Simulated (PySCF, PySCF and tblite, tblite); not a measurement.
# C4H12O3Si2: conformers and averaged spectra

Which conformers does C4H12O3Si2 (`CC(=O)[Si@@H](C)O[Si@H](C)O`) populate, and what do their averaged NMR parameters look like?

Computed with tblite 0.8.0 (tight binding) and PySCF 2.14.0 (DFT, with response routines of our own); each step states its level. Atoms count from 0 throughout.

## (1) The starting structure

21 atoms, charge 0, multiplicity 1; geometry from: MMFF94s geometry.

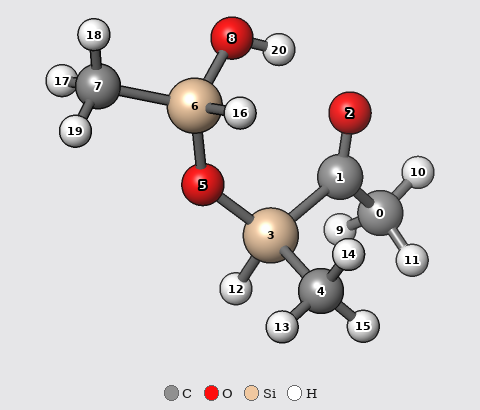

The starting geometry (carbon grey, oxygen red, silicon light orange, hydrogen white), atoms numbered.

## (2) GFN2-xTB relaxation, conformer 1

The job: settings as JSON, then the geometry in Å.

```
{"job": {"xc": "GFN2-xTB", "basis": "xTB", "kind": "relax"}, "charge": 0, "multiplicity": 1}
C      2.942200     1.552700    -0.348600
C      1.560100     1.153200     0.097700
O      0.862200     1.803700     0.861600
Si     0.863800    -0.506300    -0.532800
C      1.479200    -1.907500     0.558400
O     -0.805900    -0.504500    -0.635900
Si    -2.090700    -0.019000     0.290400
C     -3.709300    -0.418000    -0.491600
O     -1.923900     1.589800     0.631400
H      2.946700     1.669100    -1.430400
H      3.191100     2.514300     0.105000
H      3.668600     0.809900    -0.032500
H      1.384700    -0.753700    -1.884400
H      1.125300    -2.871600     0.178700
H      1.129900    -1.778500     1.583800
H      2.571300    -1.932900     0.575500
H     -1.996300    -0.745600     1.582500
H     -3.827700     0.088900    -1.453900
H     -4.550600    -0.119200     0.150900
H     -3.802800    -1.495200    -0.677000
H     -1.026900     1.887500     0.870600
```

Started as:

```bash
$ OMP_NUM_THREADS=1 python ens_run.py task.json out
```

One launch serves the whole session.

Standard output:

```text
step      E/eV     max force
  0    -828.85424    2.027
  1    -828.98421    0.682
  2    -829.01161    0.651
  3    -829.03001    0.416
  4    -829.04418    0.348
  5    -829.05220    0.282
  6    -829.06234    0.223
  7    -829.06997    0.251
  8    -829.07638    0.272
  9    -829.08144    0.233
 10    -829.08648    0.157
 11    -829.09168    0.173
 12    -829.09701    0.163
 13    -829.10108    0.121
 14    -829.10342    0.098
 15    -829.10500    0.109
 16    -829.10651    0.105
 17    -829.10798    0.079
 18    -829.10930    0.082
 19    -829.11055    0.082
 20    -829.11200    0.085
 21    -829.11376    0.094
 22    -829.11570    0.122
 23    -829.11750    0.130
 24    -829.11899    0.104
 25    -829.12032    0.078
 26    -829.12163    0.079
 27    -829.12279    0.072
 28    -829.12377    0.072
 29    -829.12465    0.076
 30    -829.12561    0.112
 31    -829.12674    0.111
 32    -829.12788    0.084
 33    -829.12886    0.068
 34    -829.12977    0.080
 35    -829.13093    0.126
 36    -829.13246    0.141
 37    -829.13407    0.107
 38    -829.13532    0.081
 39    -829.13619    0.069
 40    -829.13697    0.082
 41    -829.13785    0.079
 42    -829.13868    0.060
 43    -829.13932    0.063
 44    -829.13979    0.056
 45    -829.14027    0.054
 46    -829.14086    0.052
 47    -829.14149    0.052
 48    -829.14198    0.070
 49    -829.14233    0.055
 50    -829.14259    0.040
 51    -829.14259    0.040
 52    -829.14271    0.033
 53    -829.14302    0.049
 54    -829.14320    0.048
 55    -829.14350    0.041
 56    -829.14372    0.032
 57    -829.14392    0.029
 58    -829.14415    0.042
 59    -829.14443    0.047
 60    -829.14470    0.039
 61    -829.14496    0.043
 62    -829.14524    0.041
 63    -829.14559    0.058
 64    -829.14602    0.060
 65    -829.14646    0.043
 66    -829.14686    0.051
 67    -829.14718    0.049
 68    -829.14745    0.042
 69    -829.14769    0.040
 70    -829.14791    0.039
 71    -829.14814    0.033
 72    -829.14837    0.035
 73    -829.14858    0.043
 74    -829.14880    0.047
 75    -829.14901    0.041
 76    -829.14921    0.032
 77    -829.14937    0.030
 78    -829.14952    0.034
 79    -829.14969    0.040
 80    -829.14990    0.039
 81    -829.15011    0.035
 82    -829.15030    0.030
 83    -829.15043    0.024
 84    -829.15053    0.027
 85    -829.15062    0.029
 86    -829.15071    0.021
 87    -829.15079    0.018
 88    -829.15090    0.024
 89    -829.15103    0.040
 90    -829.15121    0.048
 91    -829.15142    0.040
 92    -829.15164    0.037
 93    -829.15188    0.036
 94    -829.15216    0.055
 95    -829.15251    0.066
 96    -829.15291    0.055
 97    -829.15332    0.050
 98    -829.15370    0.048
 99    -829.15406    0.061
100    -829.15446    0.062
101    -829.15489    0.047
102    -829.15509    0.082
103    -829.15556    0.062
104    -829.15583    0.043
105    -829.15631    0.037
106    -829.15653    0.041
107    -829.15686    0.037
108    -829.15707    0.031
109    -829.15727    0.029
110    -829.15744    0.031
111    -829.15761    0.032
112    -829.15775    0.031
113    -829.15784    0.022
114    -829.15792    0.019
115    -829.15801    0.022
116    -829.15809    0.020
117    -829.15820    0.022
118    -829.15830    0.027
119    -829.15839    0.027
120    -829.15847    0.024
121    -829.15855    0.024
122    -829.15862    0.025
123    -829.15867    0.024
124    -829.15871    0.017
125    -829.15874    0.011
126    -829.15878    0.014
127    -829.15881    0.013
128    -829.15884    0.011
129    -829.15886    0.009
130    -829.15888    0.014
131    -829.15890    0.013
132    -829.15892    0.009
133    -829.15894    0.011
134    -829.15897    0.012
135    -829.15900    0.016
136    -829.15903    0.015
137    -829.15908    0.014
138    -829.15913    0.016
139    -829.15920    0.022
140    -829.15929    0.028
141    -829.15940    0.026
142    -829.15953    0.022
143    -829.15966    0.024
144    -829.15980    0.027
145    -829.15996    0.029
146    -829.16011    0.026
147    -829.16026    0.029
148    -829.16042    0.043
149    -829.16052    0.037
150    -829.16070    0.027
151    -829.16084    0.025
152    -829.16099    0.029
153    -829.16108    0.028
154    -829.16118    0.023
155    -829.16125    0.020
156    -829.16132    0.015
157    -829.16138    0.021
158    -829.16143    0.020
159    -829.16148    0.014
160    -829.16152    0.014
161    -829.16157    0.013
162    -829.16161    0.014
163    -829.16164    0.013
164    -829.16167    0.011
165    -829.16170    0.017
166    -829.16174    0.018
167    -829.16178    0.012
168    -829.16180    0.011
169    -829.16181    0.008
170    -829.16182    0.007
171    -829.16183    0.007
172    -829.16184    0.008
173    -829.16185    0.008
174    -829.16185    0.007
175    -829.16186    0.008
176    -829.16188    0.008
177    -829.16189    0.012
178    -829.16191    0.012
179    -829.16192    0.009
180    -829.16194    0.009
181    -829.16196    0.012
182    -829.16199    0.018
183    -829.16203    0.020
184    -829.16207    0.017
185    -829.16212    0.016
186    -829.16216    0.016
187    -829.16221    0.019
188    -829.16226    0.020
189    -829.16229    0.011
190    -829.16232    0.014
191    -829.16236    0.016
192    -829.16240    0.020
193    -829.16247    0.020
194    -829.16256    0.018
195    -829.16264    0.015
196    -829.16268    0.017
197    -829.16272    0.016
198    -829.16276    0.013
199    -829.16283    0.015
200    -829.16287    0.014
201    -829.16291    0.013
202    -829.16294    0.012
203    -829.16298    0.014
204    -829.16302    0.016
205    -829.16306    0.014
206    -829.16308    0.011
207    -829.16310    0.008
208    -829.16312    0.008
209    -829.16315    0.013
210    -829.16318    0.017
211    -829.16320    0.017
212    -829.16323    0.013
213    -829.16326    0.010
214    -829.16328    0.011
215    -829.16329    0.010
216    -829.16331    0.007
217    -829.16332    0.006
218    -829.16333    0.006
219    -829.16334    0.007
220    -829.16335    0.008
221    -829.16336    0.009
222    -829.16337    0.007
223    -829.16338    0.005
224    -829.16339    0.007
225    -829.16340    0.009
226    -829.16341    0.010
227    -829.16343    0.008
228    -829.16344    0.007
229    -829.16345    0.006
230    -829.16346    0.008
231    -829.16347    0.007
232    -829.16348    0.007
233    -829.16349    0.012
234    -829.16350    0.013
235    -829.16352    0.010
236    -829.16353    0.007
237    -829.16354    0.006
238    -829.16355    0.006
239    -829.16355    0.005
240    -829.16356    0.005
241    -829.16357    0.007
242    -829.16358    0.008
243    -829.16359    0.007
244    -829.16360    0.007
245    -829.16360    0.005
246    -829.16361    0.005
247    -829.16362    0.006
248    -829.16362    0.006
249    -829.16363    0.007
250    -829.16364    0.006
251    -829.16364    0.007
252    -829.16365    0.008
253    -829.16366    0.008
254    -829.16367    0.007
255    -829.16368    0.007
256    -829.16369    0.008
257    -829.16371    0.008
258    -829.16372    0.008
259    -829.16373    0.009
260    -829.16374    0.011
261    -829.16375    0.009
262    -829.16376    0.008
263    -829.16377    0.005
264    -829.16378    0.004
265    -829.16378    0.005
266    -829.16379    0.007
267    -829.16379    0.006
268    -829.16380    0.004
269    -829.16380    0.005
270    -829.16381    0.005
271    -829.16381    0.006
272    -829.16381    0.005
273    -829.16382    0.005
274    -829.16382    0.005
275    -829.16383    0.005
276    -829.16383    0.006
277    -829.16383    0.005
278    -829.16384    0.007
279    -829.16384    0.006
280    -829.16385    0.005
281    -829.16385    0.005
282    -829.16386    0.006
283    -829.16386    0.006
284    -829.16387    0.008
285    -829.16387    0.007
286    -829.16388    0.005
287    -829.16388    0.005
288    -829.16389    0.006
289    -829.16389    0.008
290    -829.16390    0.007
291    -829.16390    0.004
```

Relaxing gained 0.310 eV and moved the atoms by 0.48 Å on average (rms).

## (3) Shieldings, conformer 1: PBE0/6-31G*

The job: settings as JSON, then the geometry in Å.

```
{"job": {"xc": "PBE0", "basis": "6-31G*", "kind": "nmr", "pop": true}, "charge": 0, "multiplicity": 1}
C      2.869893     1.419797    -0.143809
C      1.398636     1.191512     0.058224
O      0.686824     2.070030     0.510927
Si     0.674495    -0.532905    -0.436386
C      1.768813    -1.899247     0.289418
O     -0.804798    -0.675812     0.158868
Si    -2.218382     0.050229     0.630860
C     -3.569494    -0.427116    -0.602716
O     -2.024058     1.648001     0.633793
H      3.124834     1.198186    -1.177419
H      3.151205     2.441373     0.102613
H      3.417905     0.724554     0.488515
H      0.623444    -0.555438    -1.903002
H      1.339424    -2.874266     0.083068
H      1.871630    -1.810958     1.367808
H      2.763711    -1.881300    -0.144119
H     -2.404750    -0.500810     1.971117
H     -3.332890    -0.088219    -1.607766
H     -4.515599     0.020876    -0.317892
H     -3.710574    -1.502619    -0.639283
H     -1.119189     2.001076     0.676710
```

Standard output:

```text
coarse grid: 18296 points
cycle   1  E = -963.5296755906  dE =  1.075e+00  |g| = 1.214e+00  |ddm| = 4.134e+00
cycle   2  E = -962.9714522951  dE =  5.582e-01  |g| = 2.066e+00  |ddm| = 2.595e+00
cycle   3  E = -963.8008990840  dE = -8.294e-01  |g| = 3.301e-01  |ddm| = 1.870e+00
cycle   4  E = -963.8230272565  dE = -2.213e-02  |g| = 9.554e-02  |ddm| = 2.995e-01
cycle   5  E = -963.8244842377  dE = -1.457e-03  |g| = 3.391e-02  |ddm| = 8.684e-02
cycle   6  E = -963.8247381477  dE = -2.539e-04  |g| = 5.876e-03  |ddm| = 3.038e-02
cycle   7  E = -963.8247453029  dE = -7.155e-06  |g| = 2.128e-03  |ddm| = 6.234e-03
final grid: 166776 points
cycle   8  E = -963.7297032769  dE = -1.004e-05  |g| = 1.394e-02  |ddm| = 2.312e-02
cycle   9  E = -963.7296193085  dE =  8.397e-05  |g| = 2.483e-02  |ddm| = 2.846e-02
cycle  10  E = -963.7297430850  dE = -1.238e-04  |g| = 3.123e-03  |ddm| = 1.897e-02
cycle  11  E = -963.7297451640  dE = -2.079e-06  |g| = 3.544e-04  |ddm| = 2.338e-03
cycle  12  E = -963.7297451855  dE = -2.153e-08  |g| = 1.417e-04  |ddm| = 3.829e-04
cycle  13  E = -963.7297451894  dE = -3.870e-09  |g| = 3.533e-05  |ddm| = 1.397e-04
cycle  14  E = -963.7297451896  dE = -2.683e-10  |g| = 1.232e-05  |ddm| = 4.476e-05
converged SCF energy = -963.7297451896

GIAO shielding tensors (ppm)
atom      isotropic    diamagn.    paramagn.     s11        s22        s33       span
  0 C      162.018     255.473     -93.455    132.448    155.405    198.200     65.752
  1 C      -43.113     254.191    -297.304   -176.537    -72.309    119.507    296.044
  2 O     -372.783     397.384    -770.166  -1092.692   -383.735    358.078   1450.770
  3 Si     435.701     886.054    -450.353    372.987    425.227    508.889    135.902
  4 C      195.949     253.114     -57.164    183.076    199.179    205.592     22.516
  5 O      270.867     399.659    -128.792    237.365    260.807    314.429     77.065
  6 Si     423.704     882.941    -459.237    391.881    424.252    454.979     63.097
  7 C      194.040     251.562     -57.522    187.489    190.836    203.796     16.308
  8 O      278.430     397.882    -119.453    219.615    298.394    317.280     97.664
  9 H       29.934      30.329      -0.394     27.047     30.441     32.315      5.268
 10 H       30.267      29.151       1.117     27.296     28.560     34.946      7.649
 11 H       30.075      30.609      -0.535     26.535     31.613     32.077      5.542
 12 H       26.805      32.977      -6.171     22.571     26.602     31.242      8.671
 13 H       31.810      30.765       1.045     27.416     29.872     38.143     10.727
 14 H       31.921      31.952      -0.030     28.425     29.719     37.619      9.194
 15 H       32.387      30.778       1.609     28.149     29.693     39.319     11.170
 16 H       26.892      31.287      -4.395     23.360     24.546     32.770      9.410
 17 H       32.276      31.620       0.657     28.220     30.604     38.006      9.786
 18 H       32.362      28.236       4.126     28.082     29.735     39.268     11.185
 19 H       32.515      30.294       2.221     28.249     30.479     38.817     10.568
 20 H       26.473      30.989      -4.516     15.563     22.585     41.273     25.710
```

It took 45 s on 1 thread of Arm Neoverse N1, shared host; peak memory 0.77 GiB.

In short: HOMO -6.90 eV, LUMO -1.13 eV; dipole 3.97 D.

## (4) The ensemble: properties at PBE0/6-31G*

The job: settings as JSON, then the geometry in Å.

```
{"job": {"study": "conf", "smiles": "CC(=O)[Si@@H](C)O[Si@H](C)O", "search": {"seed": 839, "n_embed": 200, "ff_keep": 26, "window": 3.0, "nmax": 10, "temps": [150, 200, 250, 298.15, 400], "t_ref": 298.15, "order": 0.0005}, "level": {"nmr": {"xc": "PBE0", "basis": "6-31G*"}}, "kind": "conf"}, "charge": 0, "multiplicity": 1}
C      2.869893     1.419797    -0.143809
C      1.398636     1.191512     0.058224
O      0.686824     2.070030     0.510927
Si     0.674495    -0.532905    -0.436386
C      1.768813    -1.899247     0.289418
O     -0.804798    -0.675812     0.158868
Si    -2.218382     0.050229     0.630860
C     -3.569494    -0.427116    -0.602716
O     -2.024058     1.648001     0.633793
H      3.124834     1.198186    -1.177419
H      3.151205     2.441373     0.102613
H      3.417905     0.724554     0.488515
H      0.623444    -0.555438    -1.903002
H      1.339424    -2.874266     0.083068
H      1.871630    -1.810958     1.367808
H      2.763711    -1.881300    -0.144119
H     -2.404750    -0.500810     1.971117
H     -3.332890    -0.088219    -1.607766
H     -4.515599     0.020876    -0.317892
H     -3.710574    -1.502619    -0.639283
H     -1.119189     2.001076     0.676710
```

Standard output:

```text
conformer  sym    E(xTB)   E(DFT)   G(298.15 K)  weight  dipole/D
    1     C1      0.000    0.000    0.000   1.0000    3.974

mean shielding (ppm) by class
class atoms           150 K      200 K      250 K   298.15 K      400 K
  0 C  0            162.018    162.018    162.018    162.018    162.018
  1 C  1            -43.113    -43.113    -43.113    -43.113    -43.113
  2 O  2           -372.783   -372.783   -372.783   -372.783   -372.783
  3 Si 3            435.701    435.701    435.701    435.701    435.701
  4 C  4            195.949    195.949    195.949    195.949    195.949
  5 O  5            270.867    270.867    270.867    270.867    270.867
  6 Si 6            423.704    423.704    423.704    423.704    423.704
  7 C  7             194.04     194.04     194.04     194.04     194.04
  8 O  8             278.43     278.43     278.43     278.43     278.43
  9 H  9,10,11       30.092     30.092     30.092     30.092     30.092
 10 H  12            26.805     26.805     26.805     26.805     26.805
 11 H  13,14,15      32.039     32.039     32.039     32.039     32.039
 12 H  16            26.892     26.892     26.892     26.892     26.892
 13 H  17,18,19      32.384     32.384     32.384     32.384     32.384
 14 H  20            26.473     26.473     26.473     26.473     26.473
```

The search (ETKDG and KDG, MMFF94s, GFN2-xTB) embedded 200 structures, kept 17 distinct ones after the force field and 2 after xTB; 1 was carried on (window 3.0 kcal/mol at the search's own energies). Energies: PBE0/6-31G* with D3(BJ).

The conformers at 298 K:

| no. | group | mirror pair | ΔE xTB | ΔE DFT | ΔG | weight (%) | μ (D) | O2–C1–Si3–O5 (°) | C4–Si3–O5–Si6 (°) | Si3–O5–Si6–O8 (°) | O5–Si6–O8–H20 (°) | A, B, C (GHz) |
| --- | --- | --- | --- | --- | --- | --- | --- | --- | --- | --- | --- | --- |
| 1 | C1 | no | 0.00 | 0.00 | 0.00 | 100.0 | 3.97 | -13 | 149 | -9 | -20 | 1.81, 0.75, 0.58 |

Energies in kcal/mol. ΔG holds xTB vibrations and rotation, symmetry numbers and mirror pairs.

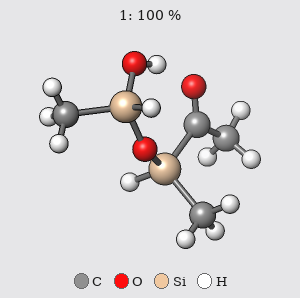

The one conformer.

Shifts against references run at the same level (17O H2O 326.0, 13C TMS 196.4, 29Si TMS 415.5, 1H TMS 32.41 ppm of shielding), by class of atoms, at 298 K:

| atoms | environment | average |
| --- | --- | --- |
| C1 | carbonyl carbon | 239.5 |
| C0 | methyl carbon α to a carbonyl | 34.4 |
| C7 | methyl carbon bonded to Si | 2.3 |
| C4 | methyl carbon bonded to Si | 0.4 |
| H20 | hydrogen on an oxygen bonded to Si | 5.94 |
| H12 | hydrogen on a silicon bonded to 2 C, O | 5.61 |
| H16 | hydrogen on a silicon bonded to C, 2 O | 5.52 |
| H9, H10, H11 | hydrogen on a methyl carbon α to a carbonyl | 2.32 |
| H13, H14, H15 | hydrogen on a methyl carbon bonded to Si | 0.37 |
| H17, H18, H19 | hydrogen on a methyl carbon bonded to Si | 0.03 |
| O2 | carbonyl oxygen | 698.7 |
| O5 | oxygen bonded to 2 Si | 55.1 |
| O8 | oxygen bonded to Si, H | 47.5 |
| Si6 | silicon bonded to C, 2 O, H | -8.2 |
| Si3 | silicon bonded to 2 C, O, H | -20.2 |

Effective distances for nuclear Overhauser effects, ⟨r⁻⁶⟩^(−1/6) over all pairs of two classes (Å): H16···H20 3.10; H12···H13 3.23; H16···H17 3.25; H9···H13 3.49; H9···H12 3.56.

## (5) Results

| quantity | value |
| --- | --- |
| conformers | 1; the first in weight is no. 1 (C1), 100 % at 298 K |
| root-mean-square dipole | 3.97 D |
| averaged 13C shifts (PBE0/6-31G*) | 239.5, 34.4, 2.3, 0.4 ppm |
| averaged 1H shifts (PBE0/6-31G*) | 5.94, 5.61, 5.52, 2.32, 0.37, 0.03 ppm |
| averaged 29Si shifts (PBE0/6-31G*) | -8.2, -20.2 ppm |

What this shows: The search found one conformer in the window, so the averages are its own values. Protons on O, N, S or Se exchange and bind to solvent, so their values hold for the lone molecule only.
